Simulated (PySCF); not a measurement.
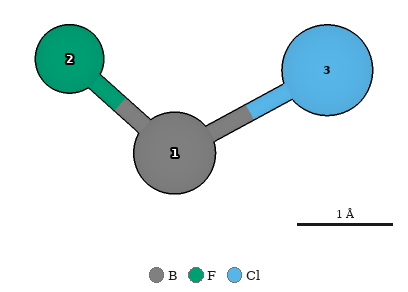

Figure 1. The input geometry (ball-and-stick view, seen on its broad side; atoms are numbered from 1 in the order of the input). Bond lengths as drawn: B–Cl 1.84 Å and B–F 1.49 Å.

Single-point calculation, with input and output: BFCl

System: BFCl, multiplicity 2.
Method: UKS-based PBE0, B def2-TZVP, F def2-TZVP, Cl def2-TZVP; non-relativistic Hamiltonian; density fitting (PySCF 2.14.0).

**The input**
```python
from pyscf import gto, scf, dft
mol = gto.M(atom='''
B      0.000000     0.000000     0.000000
F     -1.220500     0.000000     0.854600
Cl     1.507200     0.000000     1.055400''',
    basis={'B': 'def2-TZVP', 'F': 'def2-TZVP', 'Cl': 'def2-TZVP'},
    charge=0, spin=1)
mf = dft.UKS(mol, xc='PBE0')
mf.grids.atom_grid = (50, 194)
aux = {'B': 'def2-universal-JKFIT', 'F': 'def2-universal-JKFIT', 'Cl': 'def2-universal-JKFIT'}
mf = mf.density_fit(auxbasis=aux)
mf.conv_tol = 1e-08
mf.diis_space = 10
mf.max_cycle = 60
mf.init_guess = 'minao'
mf.verbose = 4
mf.kernel()
```

The script is an equivalent of the set-up of the self-consistent field. The run itself was carried out by a driver, which started from the orbitals of the step before it where there was one and computed the further properties.

Hardware: 4 threads of Intel Xeon @ 2.50GHz (Skylake/Cascade Lake), 16 GiB of memory available, shared host.

Run as:
```bash
OMP_NUM_THREADS=4 python axn.py task.json out
```

**Log**
```
init E= -584.701259928673
  alpha nocc = 16  HOMO = -0.199444526703793  LUMO = -0.0639344580083758
  beta  nocc = 15  HOMO = -0.383001950474574  LUMO = -0.199444526703793
cycle= 1 E= -584.593548795218  delta_E= 0.108  |g|= 0.402  |ddm|= 1.04
  alpha nocc = 16  HOMO = -0.297484765109127  LUMO = -0.091181286539026
  beta  nocc = 15  HOMO = -0.311944181748234  LUMO = -0.177925290552018
  HOMO = -0.297484765109  LUMO = -0.177925290552  gap/eV = 3.25338
cycle= 2 E= -584.383074003546  delta_E= 0.21  |g|= 0.896  |ddm|= 0.666
  alpha nocc = 16  HOMO = -0.301121027133462  LUMO = -0.0618843739185522
  beta  nocc = 15  HOMO = -0.355027194937091  LUMO = -0.143719346469361
  HOMO = -0.301121027133  LUMO = -0.143719346469  gap/eV = 4.28312
cycle= 3 E= -584.666104065696  delta_E= -0.283  |g|= 0.0533  |ddm|= 0.377
  alpha nocc = 16  HOMO = -0.295052034233713  LUMO = -0.0493250461956976
  beta  nocc = 15  HOMO = -0.369593365015295  LUMO = -0.126150865470599
  HOMO = -0.295052034234  LUMO = -0.126150865471  gap/eV = 4.59603
cycle= 4 E= -584.667092019725  delta_E= -0.000988  |g|= 0.045  |ddm|= 0.0735
  alpha nocc = 16  HOMO = -0.299150958119242  LUMO = -0.0511457550722696
  beta  nocc = 15  HOMO = -0.36342422774856  LUMO = -0.125547503208082
  HOMO = -0.299150958119  LUMO = -0.125547503208  gap/eV = 4.72399
cycle= 5 E= -584.668095406706  delta_E= -0.001  |g|= 0.00486  |ddm|= 0.0347
  alpha nocc = 16  HOMO = -0.299631895505215  LUMO = -0.050451688606266
  beta  nocc = 15  HOMO = -0.362346014112217  LUMO = -0.12369480272708
  HOMO = -0.299631895505  LUMO = -0.123694802727  gap/eV = 4.78749
cycle= 6 E= -584.668120744879  delta_E= -2.53e-05  |g|= 0.0022  |ddm|= 0.00902
  alpha nocc = 16  HOMO = -0.300034416235974  LUMO = -0.0505918564243899
  beta  nocc = 15  HOMO = -0.362459462954043  LUMO = -0.123572145364342
  HOMO = -0.300034416236  LUMO = -0.123572145364  gap/eV = 4.80178
cycle= 7 E= -584.668124951171  delta_E= -4.21e-06  |g|= 0.000799  |ddm|= 0.0028
  alpha nocc = 16  HOMO = -0.299981261671519  LUMO = -0.0504376330477427
  beta  nocc = 15  HOMO = -0.362375321586735  LUMO = -0.123382636056839
  HOMO = -0.299981261672  LUMO = -0.123382636057  gap/eV = 4.80549
cycle= 8 E= -584.668125570132  delta_E= -6.19e-07  |g|= 0.00019  |ddm|= 0.00116
  alpha nocc = 16  HOMO = -0.300014583428911  LUMO = -0.0504389033226218
  beta  nocc = 15  HOMO = -0.362414414852714  LUMO = -0.123401512128616
  HOMO = -0.300014583429  LUMO = -0.123401512129  gap/eV = 4.80589
cycle= 9 E= -584.668125628912  delta_E= -5.88e-08  |g|= 8.82e-05  |ddm|= 0.00045
  alpha nocc = 16  HOMO = -0.300000280732995  LUMO = -0.0504202199605075
  beta  nocc = 15  HOMO = -0.362396500717601  LUMO = -0.123389216263725
  HOMO = -0.300000280733  LUMO = -0.123389216264  gap/eV = 4.80583
cycle= 10 E= -584.668125633875  delta_E= -4.96e-09  |g|= 1.24e-05  |ddm|= 9.93e-05
  alpha nocc = 16  HOMO = -0.300002738787455  LUMO = -0.0504209500676964
  beta  nocc = 15  HOMO = -0.362401643284879  LUMO = -0.123390799631601
  HOMO = -0.300002738787  LUMO = -0.123390799632  gap/eV = 4.80586
```

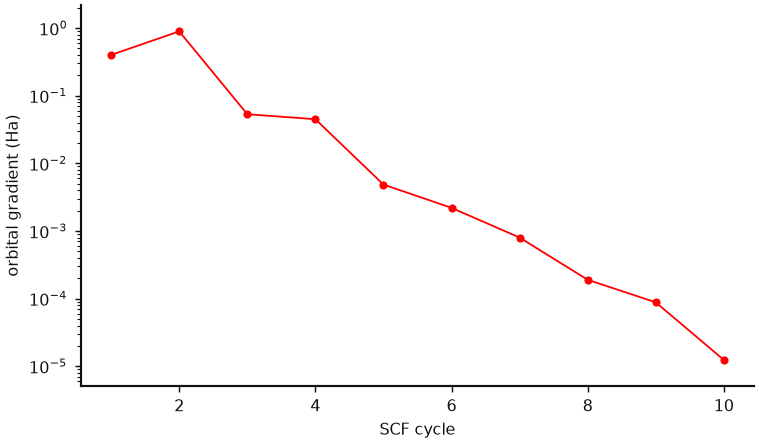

Figure 2. Convergence of the self-consistent field: orbital gradient against the SCF cycle. The residual comes down, with one marked jump up, by a factor of about 2, at step 2.

```
Extra cycle  E= -584.668125634013  delta_E= -1.38e-10  |g|= 9.17e-06  |ddm|= 1.86e-05
converged SCF energy = -584.668125634013  <S^2> = 0.75325091  2S+1 = 2.0032483
```

**Results in brief**

```csv
quantity,value
outcome,converged
SCF energy,−584.668126 hartree
wall time,3.9 s (CPU time 14 s)
peak memory,0.32 GiB
```
